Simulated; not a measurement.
**ZnPb2: one candidate structure**

Where does ZnPb2 go from the start given, MoSi2 (C11b) type (I4/mmm, No. 139)?

Program: an electronic-structure code. Level of theory: DFT PBE, scalar-relativistic, plane waves, PAW. These are calculated values, not measurements.

## Step 1: Starting point

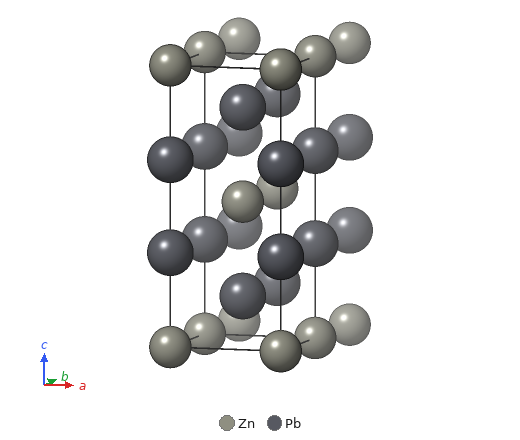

The starting structure, seen slightly off an axis (zinc grey, lead dark grey). 1×2×1 cells are drawn. Atoms on the faces are drawn again on the opposite ones. The cell drawn here is the conventional one.

Structure file:

```xyz
3
Lattice="-1.9529 1.9529 4.7907 1.9529 -1.9529 4.7907 1.9529 1.9529 -4.7907" Properties=species:S:1:pos:R:3 pbc="T T T"
Zn    0.0000    0.0000    0.0000
Pb    0.0000    0.0000    6.3716
Pb    0.0000    0.0000    3.2098
```

## Step 2: Quick check of gap, pressure and forces

Input file input.yaml:

```yaml
crystal:
  lattice:
    - [-1.9528912375, 1.9528912375, 4.790686317]
    - [1.9528912375, -1.9528912375, 4.790686317]
    - [1.9528912375, 1.9528912375, -4.790686317]
  atoms:
    - { symbol: Zn, position: [0.0, 0.0, 0.0] }
    - { symbol: Pb, position: [0.665, 0.665, 0.0] }
    - { symbol: Pb, position: [0.335, 0.335, 0.0] }
basis:
  ecutwfc: 420
kpoints:
  mp_grid: { grid: [6, 6, 6] }
hamiltonian:
  xc: pbe
scf:
  occupations: { method: gaussian, width: 0.1 }
  lower_state_search: "off"
output:
  forces: true
  stress: true
  eigenvalues: true
```

Command:

```bash
$ dft run input.yaml --threads 1 --pin off --max-ram 2560MiB --backend cpu --events-out ev --progress --plain --runs-dir out
```

Standard output (excerpt; [...] marks lines left out):

```text
[...]
SCF converged after 7 iterations
Free energy (F): -27131.147940 eV
[...]
E sigma→0 (E₀):  -27131.143318 eV
Entropy (-TS):   -0.009245 eV (-3.082 meV/atom)
Fermi energy:    11.548678 eV
[...]
--- Forces (eV/Å), atoms counted from 1 ---
  atom   1  Zn     0.00000000     0.00000000     0.00000000
  atom   2  Pb    -0.00000000     0.00000000    -0.37605702
  atom   3  Pb     0.00000000    -0.00000000     0.37605702
[...]
--- Stress (GPa, compression-positive) ---
        6.475332      -0.000000       0.000000
       -0.000000       6.475332       0.000000
        0.000000       0.000000       7.944578
  P = ⅓ Tr σ = 6.9651 GPa (69.651 kbar)
--- Band table (eV; the first three rows and the last of 30) ---
  k-point 0: bands = ["-5.6738", "-5.6548", "-5.5704", "-5.5330", "-5.5330", "-5.4887", "-5.4159", "-5.4159", "-5.4011", "-5.2567", "-0.4986", "4.2690", "4.3471", "4.3765", "4.3765", "4.4265", "5.7382", "8.3540", "11.9859", "12.3747", "12.3903", "12.3903", "13.7354", "13.7354"]
[...]
```

It took 4.4 s on 1 thread of AMD EPYC 7R43 (Zen 3), shared host; peak memory 0.41 GiB.

Read-out: pressure 7.0 GPa, largest force 0.38 eV/Å, gap on this mesh none (metal). Stress or forces are large, so a loose relaxation on a coarse mesh comes first.

(Part 1 of 4 ends here.)
